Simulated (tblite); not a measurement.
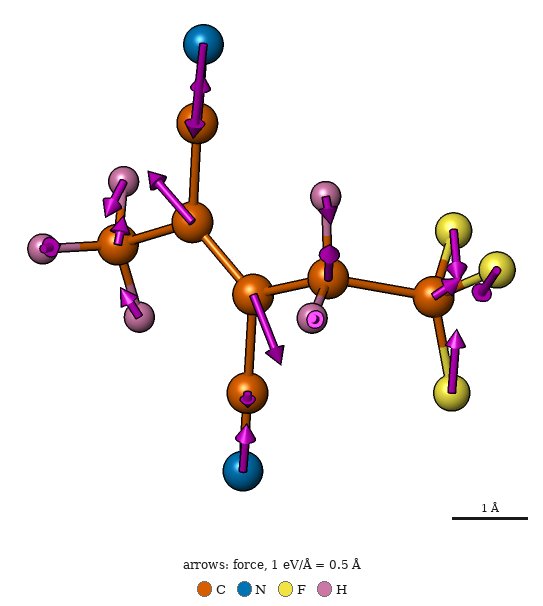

Starting geometry of C7H5F3N2 with the computed forces as purple arrows. A ball-and-stick model, seen at a tilt.

Method: GFN2-xTB geometry optimisation, gas phase in tblite. 

### What follows when this structure is relaxed?

It isn't relaxed: the largest force vector, on an N atom, is 2.86 eV/Å. The final displacements have little in common with the starting forces (cosine between the two patterns 0.17). After 101 geometry steps the energy has fallen by 53.9 kJ/mol. An H atom moves most after the best rigid fit: 0.59 Å. Largest moves by element: H 0.59 Å, F 0.50 Å, N 0.38 Å, C 0.25 Å. Among the contacts that change: C–F 1.387 → 1.341 Å, C–H 1.128 → 1.093 Å, C–C 1.319 → 1.350 Å, C–C 1.445 → 1.414 Å. Among the angles between lasting bonds that change: C–C–C 117.9° → 124.5°, H–C–H 112.4° → 107.5°, H–C–H 105.2° → 109.8°. Groups turn about C–C by about 30°. Cost: 0.79 s on 1 thread of Arm Neoverse V1 (shared host).
